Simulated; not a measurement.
## C$_{2}$H$_{10}$F$_{2}$Si: geometry relaxation (part 1 of 2)

System: C$_{2}$H$_{10}$F$_{2}$Si.
Method: UKS PBE0/6-31G.

The input holds or restrains some coordinates. It belongs to a series of runs on one base structure; here: pulled along the bonds that form and break, towards end A.

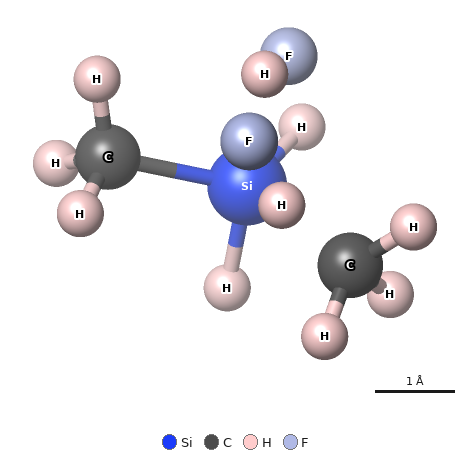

*The input geometry (ball-and-stick view, seen at a tilt).*

### Summary

```tsv
quantity	value
outcome	converged under the restraints of the input
total energy	−15534.1850 eV
mean-field energy	−15534.1850 eV
largest force (length of the vector) at the end, held atoms and coordinates included	1.529 eV/Å
hardware	2 threads of Arm Neoverse V2, 24 GiB of memory available, shared host
wall time	41 s (CPU time 80 s)
peak memory	0.23 GiB
```

### The input
```yaml
crystal:
  periodic: [false, false, false]
  atoms:
    - { symbol: Si, position_ang: [-0.6452, 0.419, -0.6337] }
    - { symbol: C, position_ang: [0.4242, -1.4687, -0.7721] }
    - { symbol: H, position_ang: [-1.9364, -0.3132, -0.8235] }
    - { symbol: H, position_ang: [-0.586, 1.2247, -1.8431] }
    - { symbol: C, position_ang: [-0.9681, 1.1129, 1.1062] }
    - { symbol: H, position_ang: [1.6711, 0.6678, 0.4757] }
    - { symbol: F, position_ang: [1.1876, 1.2157, -0.4716] }
    - { symbol: H, position_ang: [0.9072, -0.8297, 0.3693] }
    - { symbol: F, position_ang: [1.6603, -0.3169, 1.1581] }
    - { symbol: H, position_ang: [1.4709, -1.5636, -1.0749] }
    - { symbol: H, position_ang: [0.1184, -2.3284, -0.1716] }
    - { symbol: H, position_ang: [-0.1095, -1.6021, -1.7088] }
    - { symbol: H, position_ang: [-1.9245, 1.623, 1.0924] }
    - { symbol: H, position_ang: [-0.228, 1.8298, 1.4427] }
    - { symbol: H, position_ang: [-1.0421, 0.3297, 1.8548] }
magnetization:
  spin_polarized: true
basis:
  gaussian: { orbitals: "6-31G" }
hamiltonian:
  xc: pbe0
relax:
  f_tol: 0.15
  max_steps: 25
  restrain:
    - { distance: [0, 6], at: 2.98, k: 30.0 }
    - { distance: [5, 8], at: 2.18, k: 30.0 }
    - { distance: [7, 1], at: 2.37, k: 30.0 }
    - { distance: [0, 1], at: 1.87, k: 30.0 }
    - { distance: [5, 6], at: 0.88, k: 30.0 }
    - { distance: [7, 8], at: 0.88, k: 30.0 }
```

Launched with:
```bash
dft run input.yaml --threads 2 --pin off --max-ram 3072MiB --backend cpu --events-out ev --progress --plain --runs-dir out
```

### What the program printed
```
The last accepted step is kept in [file] (removed where the run ends without a failure and the disk answers)
Engine: dft, aarch64-unknown-linux-gnu
Functional definition: PBE0
  parameter a = 0.25
  parameter kappa = 0.804
  parameter beta = 0.06672455060314922
  exchange = (1 - a)*pbe_x(kappa = kappa, mu = beta*pi^2/3) + a*exact_x
  correlation = pbe_c(beta = beta)
951 factors; integrals over basis functions are off by at most 1.6e-4 eV
mean field evaluation 1: about -15526.2104 eV, gradient 3.9e1 eV
mean field evaluation 2: about -15525.0049 eV, gradient 4.2e1 eV
mean field evaluation 4: about -15532.7110 eV, gradient 1.4e0 eV
mean field evaluation 8: about -15532.7076 eV, gradient 1.4e-2 eV
mean field -15532.70759554 eV, -570.8164756887 hartree, gradient 5.3e-5 eV, S^2 0.000000; 0 other end points of the search recorded, 0 dependent functions left out
the calculation of the forces begins
reference -15532.70761631 eV, -570.8164764519 hartree; 27, 27 occupied and 42, 42 virtual orbitals, 951 factors
relax step   1: F+E_penalty+E_count = -15532.70759554 eV  Δ(F+E_penalty+E_count) = +0.000e0 eV  max|allowed force component| = 1.411e0 eV/Å  E_restraint = 47.47011136 eV  max|allowed force component, restraints' pulls added| = 3.198e1 eV/Å  Δτ_max = 0.0000 Å  (26 SCF iters, accepted)
  distance Si 0 - F 6 = 2.0050 Å
  distance H 5 - F 8 = 1.1981 Å
  distance H 7 - C 1 = 1.3944 Å
  distance Si 0 - C 1 = 2.1740 Å
  distance H 5 - F 6 = 1.1964 Å
  distance H 7 - F 8 = 1.2051 Å
these checks for a lower state are left out or cut short: starts, cluster_reference, orbital_swaps, neighbouring_geometries, increment
951 factors; integrals over basis functions are off by at most 1.7e-4 eV
mean field evaluation 16: about -15533.0911 eV, gradient 1.2e0 eV
mean field -15533.09634634 eV, -570.8307620171 hartree, gradient 3.2e-5 eV, S^2 0.000000; 0 other end points of the search recorded, 0 dependent functions left out
[... from here on the field's lines of each further geometry are left out, up to the last ...]
relax step   2: F+E_penalty+E_count = -15533.09634634 eV  Δ(F+E_penalty+E_count) = -3.888e-1 eV  max|allowed force component| = 3.187e0 eV/Å  E_restraint = 21.76246367 eV  max|allowed force component, restraints' pulls added| = 2.071e1 eV/Å  Δτ_max = 0.1946 Å  (29 SCF iters, accepted)
relax step   3: F+E_penalty+E_count = -15532.46303482 eV  Δ(F+E_penalty+E_count) = +6.333e-1 eV  max|allowed force component| = 5.547e0 eV/Å  E_restraint = 6.36939747 eV  max|allowed force component, restraints' pulls added| = 9.585e0 eV/Å  Δτ_max = 0.1947 Å  (28 SCF iters, accepted)
relax step   4: F+E_penalty+E_count = -15533.16239429 eV  Δ(F+E_penalty+E_count) = -6.994e-1 eV  max|allowed force component| = 3.520e0 eV/Å  E_restraint = 1.03490529 eV  max|allowed force component, restraints' pulls added| = 3.817e0 eV/Å  Δτ_max = 0.1966 Å  (27 SCF iters, accepted)
relax step   5: F+E_penalty+E_count = -15533.81561969 eV  Δ(F+E_penalty+E_count) = -6.532e-1 eV  max|allowed force component| = 1.377e0 eV/Å  E_restraint = 0.12481777 eV  max|allowed force component, restraints' pulls added| = 1.493e0 eV/Å  Δτ_max = 0.1937 Å  (28 SCF iters, accepted)
relax step   6: F+E_penalty+E_count = -15534.01175280 eV  Δ(F+E_penalty+E_count) = -1.961e-1 eV  max|allowed force component| = 8.599e-1 eV/Å  E_restraint = 0.11071826 eV  max|allowed force component, restraints' pulls added| = 1.040e0 eV/Å  Δτ_max = 0.2000 Å  (27 SCF iters, accepted)
relax step   7: F+E_penalty+E_count = -15534.14035345 eV  Δ(F+E_penalty+E_count) = -1.286e-1 eV  max|allowed force component| = 1.226e0 eV/Å  E_restraint = 0.07186508 eV  max|allowed force component, restraints' pulls added| = 5.626e-1 eV/Å  Δτ_max = 0.2000 Å  (26 SCF iters, accepted)
relax step   8: F+E_penalty+E_count = -15534.17915606 eV  Δ(F+E_penalty+E_count) = -3.880e-2 eV  max|allowed force component| = 1.174e0 eV/Å  E_restraint = 0.08090840 eV  max|allowed force component, restraints' pulls added| = 6.403e-1 eV/Å  Δτ_max = 0.2000 Å  (28 SCF iters, accepted)
relax step   9: F+E_penalty+E_count = -15534.17390332 eV  Δ(F+E_penalty+E_count) = +5.253e-3 eV  max|allowed force component| = 1.230e0 eV/Å  E_restraint = 0.06459458 eV  max|allowed force component, restraints' pulls added| = 1.917e-1 eV/Å  Δτ_max = 0.1434 Å  (27 SCF iters, accepted)
relax step  10: F+E_penalty+E_count = -15534.19292612 eV  Δ(F+E_penalty+E_count) = -1.902e-2 eV  max|allowed force component| = 9.983e-1 eV/Å  E_restraint = 0.07756120 eV  max|allowed force component, restraints' pulls added| = 3.502e-1 eV/Å  Δτ_max = 0.1186 Å  (25 SCF iters, accepted)
relax step  11: F+E_penalty+E_count = -15534.18945382 eV  Δ(F+E_penalty+E_count) = +3.472e-3 eV  max|allowed force component| = 1.175e0 eV/Å  E_restraint = 0.07356802 eV  max|allowed force component, restraints' pulls added| = 4.544e-1 eV/Å  Δτ_max = 0.0760 Å  (25 SCF iters, accepted)
relax step  12: F+E_penalty+E_count = -15534.18464851 eV  Δ(F+E_penalty+E_count) = +4.805e-3 eV  max|allowed force component| = 1.231e0 eV/Å  E_restraint = 0.06604721 eV  max|allowed force component, restraints' pulls added| = 2.027e-1 eV/Å  Δτ_max = 0.1142 Å  (24 SCF iters, accepted)
relax step  13: F+E_penalty+E_count = -15534.16961824 eV  Δ(F+E_penalty+E_count) = +1.503e-2 eV  max|allowed force component| = 1.375e0 eV/Å  E_restraint = 0.10026638 eV  max|allowed force component, restraints' pulls added| = 1.353e0 eV/Å  Δτ_max = 0.1741 Å  (26 SCF iters, rejected (line search))
the calculation of the forces begins
reference -15534.18498483 eV, -570.8707687438 hartree; 27, 27 occupied and 42, 42 virtual orbitals, 951 factors
relax step  14: F+E_penalty+E_count = -15534.18496378 eV  Δ(F+E_penalty+E_count) = -3.153e-4 eV  max|allowed force component| = 1.251e0 eV/Å  E_restraint = 0.06455999 eV  max|allowed force component, restraints' pulls added| = 1.038e-2 eV/Å  Δτ_max = 0.0371 Å  (25 SCF iters, accepted)
  distance Si 0 - F 6 = 2.9873 Å
  distance H 5 - F 8 = 2.1701 Å
  distance H 7 - C 1 = 2.3705 Å
  distance Si 0 - C 1 = 1.8879 Å
  distance H 5 - F 6 = 0.9235 Å
  distance H 7 - F 8 = 0.9240 Å
951 factors; integrals over basis functions are off by at most 1.6e-4 eV
mean field evaluation 96: about -15534.1978 eV, gradient 3.3e-2 eV
```

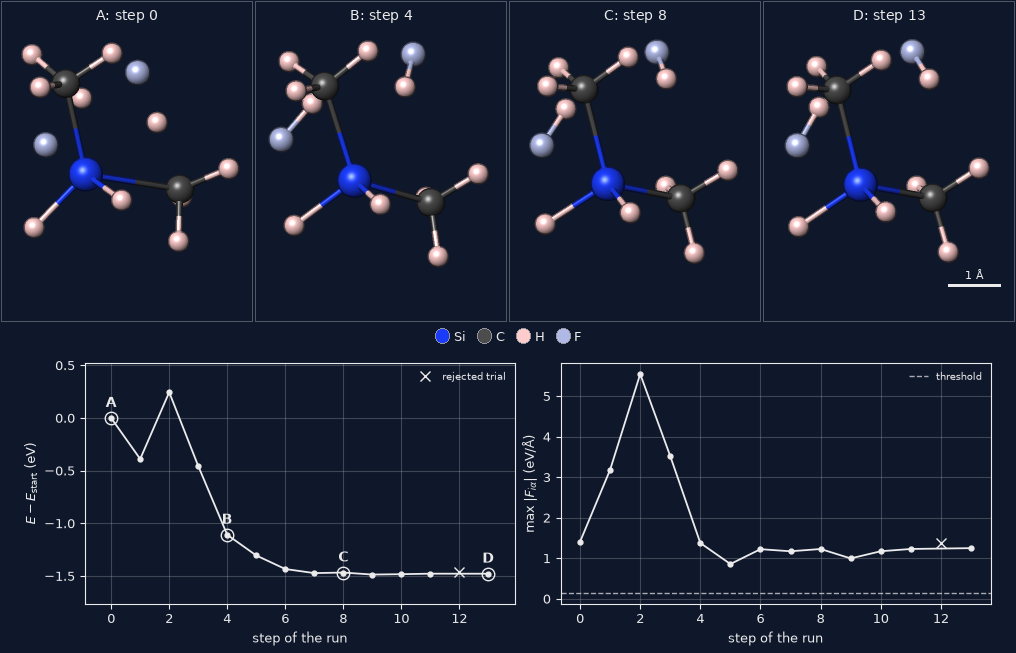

*Frames of the restrained relaxation (ball-and-stick view, seen at a tilt) above the curves, on which the letters mark them (the first geometry is step 0 here and step 1 in the log).*

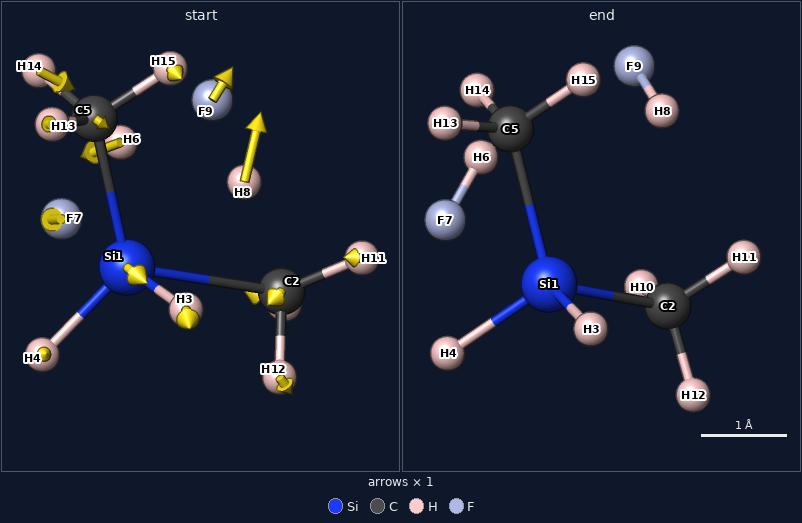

*Before (left) and after (right) the restrained relaxation, at one scale (ball-and-stick view, seen at a tilt). The yellow arrows give the displacements, at true length.*

Over 13 geometry steps the energy falls by 1.477 eV. Largest force component: 1.4 eV/Å at the start, 1.3 eV/Å at the end. The line search rejected the trial step at point 12 (counted from 0) and went back. The largest move after the best rigid fit is that of H8, 0.87 Å. By element the largest moves are H 0.87 Å, F 0.57 Å, Si 0.46 Å, C 0.34 Å. Distances before and after: Si1–C2 2.174 → 1.888 Å, H8–F9 1.205 → 0.924 Å, H6–F7 1.196 → 0.924 Å, Si1–H4 1.454 → 1.499 Å. New bonds form: H6–F7 (1.20 → 0.92 Å), H8–F9 (1.21 → 0.92 Å). Among the angles that change: Si1–C2–H12 85.4° → 109.0°, C2–Si1–H3 89.5° → 106.5°, H4–Si1–C5 124.5° → 111.6°. (Atoms are counted from 1 in the order of the input.)

```
mean field -15534.18496378 eV, -570.8707679703 hartree, gradient 3.4e-5 eV, S^2 0.000000; 1 other end points of the search recorded, 0 dependent functions left out
the calculation of the forces begins
reference -15534.18498483 eV, -570.8707687438 hartree; 27, 27 occupied and 42, 42 virtual orbitals, 951 factors
Total energy: -15534.18498483 eV, -570.8707687438 hartree
Atom 0 at    -1.003750     0.139159    -0.737243 Å, force    -0.530212     0.323513     0.046730 eV/Å
Atom 1 at     0.177840    -1.320590    -0.929581 Å, force     0.331020    -0.419847    -0.058890 eV/Å
Atom 2 at    -2.398695    -0.404124    -0.963902 Å, force     0.000296     0.001780    -0.001372 eV/Å
Atom 3 at    -0.758222     1.170167    -1.797514 Å, force     0.001383    -0.001794     0.000024 eV/Å
Atom 4 at    -0.992268     0.910919     1.013648 Å, force     0.001424    -0.001786    -0.008223 eV/Å
Atom 5 at     2.160352     1.112528     0.133188 Å, force     0.610609    -0.633124     1.251134 eV/Å
Atom 6 at     1.697831     1.407700    -0.609685 Å, force    -0.457125     0.510281    -1.042193 eV/Å
Atom 7 at     1.071668    -0.871077     1.219401 Å, force    -1.069369    -0.555846    -0.486172 eV/Å
Atom 8 at     1.828235    -0.476187     1.573635 Å, force     1.124659     0.779582     0.298153 eV/Å
Atom 9 at     1.222912    -1.000899    -0.917024 Å, force    -0.001183     0.005635     0.002669 eV/Å
Atom 10 at     0.008891    -2.100281    -0.173702 Å, force    -0.006546     0.001237    -0.005091 eV/Å
Atom 11 at     0.002070    -1.796562    -1.900089 Å, force    -0.002033    -0.005495    -0.002560 eV/Å
Atom 12 at    -1.744014     1.705436     1.058634 Å, force    -0.004721    -0.004017     0.003535 eV/Å
Atom 13 at    -0.022770     1.353314     1.250203 Å, force     0.000600    -0.005294     0.004794 eV/Å
Atom 14 at    -1.250181     0.170495     1.779932 Å, force     0.001198     0.005175    -0.002538 eV/Å
Dipole moment:     0.019559    -0.285055     0.211111 e Å
```

### Trajectory as extended XYZ (Å, eV, eV/Å), 14 frames, from step=1 to step=14
```
15
Properties=species:S:1:pos:R:3:forces:R:3 step=1 energy=-15532.70760
Si   -0.6452    0.4190   -0.6337   -0.2644  -0.6876   0.7359
C     0.4242   -1.4687   -0.7721    0.2029   0.5048   0.4803
H    -1.9364   -0.3132   -0.8235   -0.4024  -0.5011  -0.1196
H    -0.5860    1.2247   -1.8431   -0.0488   0.4305  -0.7541
C    -0.9681    1.1129    1.1062    0.1192   0.2444   0.0054
H     1.6711    0.6678    0.4757   -0.4776   0.3404  -0.9203
F     1.1876    1.2157   -0.4716    1.4110  -0.3179   1.0895
H     0.9072   -0.8297    0.3693    0.0097  -0.0635  -0.1627
F     1.6603   -0.3169    1.1581   -0.0656   0.1117  -0.1729
H     1.4709   -1.5636   -1.0749    0.1625  -0.0161   0.0148
H     0.1184   -2.3284   -0.1716   -0.1381  -0.1322   0.0379
H    -0.1095   -1.6021   -1.7088   -0.2930   0.1387  -0.2758
H    -1.9245    1.6230    1.0924   -0.4581   0.1382  -0.0638
H    -0.2280    1.8298    1.4427    0.2561   0.1482   0.0059
H    -1.0421    0.3297    1.8548   -0.0135  -0.3385   0.0994
15
Properties=species:S:1:pos:R:3:forces:R:3 step=2 energy=-15533.09635
Si   -0.7390    0.3036   -0.6456    1.9335   0.5919   0.5185
C     0.3548   -1.4833   -0.8718    1.8600   0.9515   3.1866
H    -1.9692   -0.3365   -0.8292   -2.2247  -1.1931  -0.3452
H    -0.5901    1.2169   -1.8395    0.0313  -0.2431   0.1783
C    -0.9694    1.1082    1.0999    0.0905  -0.1196  -0.1897
H     1.6806    0.7937    0.3932   -0.0583   0.9439  -1.2284
F     1.3633    1.2848   -0.4530    1.0962  -0.4554   1.3888
H     0.9703   -0.7424    0.5314    0.8020  -0.2357   0.8819
F     1.6621   -0.4300    1.2440   -0.8354  -0.1119  -0.8421
H     1.4558   -1.5605   -1.0795   -0.8614   0.5075   0.0802
H     0.1115   -2.3240   -0.1834   -0.2735   0.5132  -0.4010
H    -0.1346   -1.6105   -1.7531   -1.4553  -0.9698  -2.9981
H    -1.9281    1.6236    1.0919   -0.2930   0.0855  -0.0942
H    -0.2254    1.8288    1.4389    0.2067  -0.0446  -0.2820
H    -1.0426    0.3275    1.8558   -0.0187  -0.2203   0.1465
```
